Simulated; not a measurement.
# Layer-resolved density of states of Br/Cr(100)

The density of states of Br/Cr(100), projected onto the atoms of each layer (RPBE, 5 × 5 k-points in the plane). Symbols along the top name the layers, the dashed line is the Fermi level. The brightest or darkest 1 % of values share one colour.

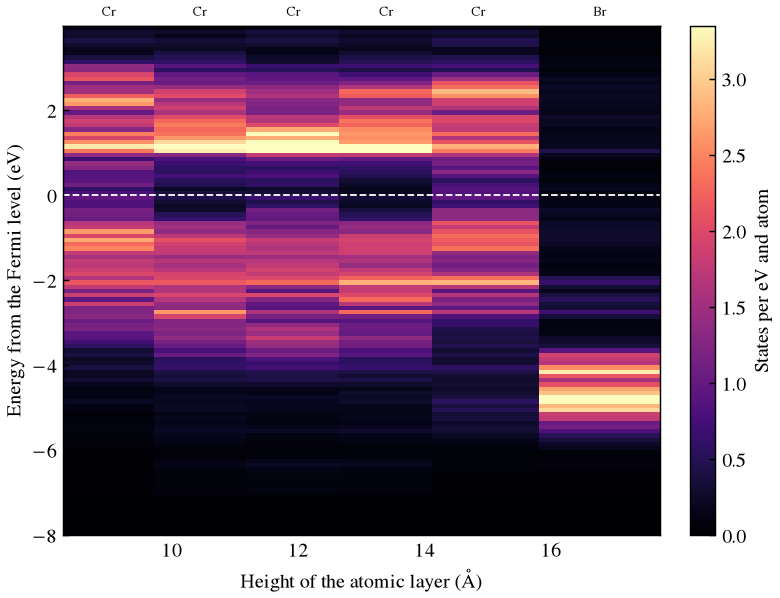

The filled Br states in this window gather around −4.8 eV: 67 % of them lie within 0.75 eV of it. Within 1 eV of the Fermi level the Cr layers at 9.0 and 14.8 Å have the most states, 1.23 per eV and atom, and the Br layer at 16.8 Å the fewest, 0.16. There is one Br atom to 16.6 Å² of surface. Br sits on the upper face alone, in hollows; whether it would rather sit elsewhere isn't told here. The lower face is bare.

Unless a measurement is named, the values are calculated.

The run (relaxation of atoms and DOS, RPBE, spin-polarised, Cr10Br, 22 atoms, k-mesh 5×5×1, cutoff 420 eV) took 9.6 min on 4 threads of Arm Neoverse V1, shared host.
